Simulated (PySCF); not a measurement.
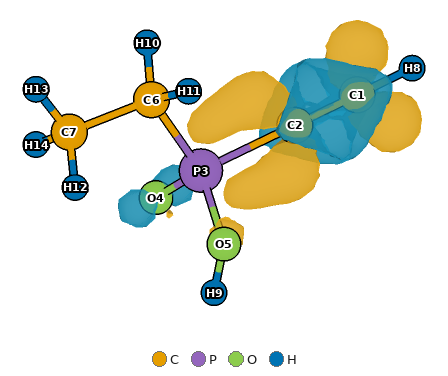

Figure. C$_{4}$H$_{7}$O$_{2}$P, SMILES `C#CP(=O)(O)CC`. Unrelaxed difference density of S₁ less the ground state (TDA singlet states), ±0.03 e/Å³; yellow: gain, teal: loss.

Level of theory: CAM-B3LYP/6-31+G* (PySCF), at a geometry from GFN2-xTB. No frequency check shows the geometry to be a minimum. GFN2-xTB bond lengths at metals and heavier atoms can be off by up to 0.1 Å and shapes distorted, which carries into these values.

Input script:

```python
import numpy as np
from pyscf import gto, scf, dft, tdscf
from pyscf.scf import atom_ks, atom_hf
from scipy.linalg import block_diag

def solve(mol, dm0=None, hcore=None):
    mf = (dft.UKS if mol.spin else dft.RKS)(mol, xc='camb3lyp')
    mf.grids.level = 3
    mf = mf.density_fit(auxbasis='def2-universal-jkfit')
    mf.conv_tol, mf.max_cycle = 1e-8, 80
    if hcore is not None:
        mf.get_hcore = lambda *args: hcore
    mf.kernel(dm0)
    if not mf.converged:
        mf = mf.newton().run(mf.mo_coeff, mf.mo_occ, max_cycle=30)
    assert mf.converged, 'SCF not converged'
    return mf

mol = gto.M(atom='''
C      2.84673     0.83541     0.00683
C      1.73205     0.39197    -0.00945
P      0.09213    -0.29485    -0.11697
O     -0.13699    -1.15986    -1.27798
O     -0.07179    -1.10480     1.26671
C     -1.01905     1.14448     0.09318
C     -2.45911     0.66945    -0.00815
H      3.82220     1.22766     0.03842
H     -0.09453    -2.04082     1.05861
H     -0.78305     1.85780    -0.69853
H     -0.81440     1.61165     1.05608
H     -2.69087    -0.00789     0.81186
H     -3.15025     1.50922     0.02884
H     -2.60459     0.13457    -0.94502
''', basis='6-31+g*', charge=0, spin=0, verbose=4)
mf = solve(mol)
td = mf.TDA()
td.nstates, td.singlet, td.conv_tol = 4, True, 1e-5
td.kernel()
td.analyze()
x, y = np.array([p[0] for p in td.xy]), np.array([p[1] + 0 * p[0] for p in td.xy])
f, mu = td.oscillator_strength(), td.transition_dipole()
nto = [td.get_nto(state=i + 1, verbose=4) for i in range(len(td.e))]
# spherically averaged free atoms, for the promolecule
atm = atom_ks.get_atm_nrks(mol, xc='camb3lyp')
pro = block_diag(*[(atm[a[0]][2] * atm[a[0]][3]) @ atm[a[0]][2].T for a in mol._atom])
np.savez('result.npz', e=td.e, f=f, ok=td.converged, w=[n[0] for n in nto], nto=[n[1] for n in nto], x=x, y=y, c=mf.mo_coeff, occ=mf.mo_occ, eps=mf.mo_energy, pro=pro, mu=mu)
```

Command:

```sh
OMP_NUM_THREADS=1 python input.py
```

The run took 11 min on 1 thread of AMD EPYC (Zen 3), on a shared host, peak memory 0.81 GiB.

### How does the charge move on excitation?

0.49 e is displaced in all, of which about 0.2 e passes between atoms: C2 (0.10 e) and C1 (0.05 e) lose electrons and P3 (0.10 e) gains them. The state: 6.18 eV (200 nm), f = 0.000 (very weak); the leading pair carries 75 %; hole on C1 (43 %), C2 (41 %) and O4 (6 %), electron on C1 (38 %), C2 (31 %) and P3 (14 %) (shares are of the whole state, not of the leading pair alone); their centroids lie 0.1 Å apart.
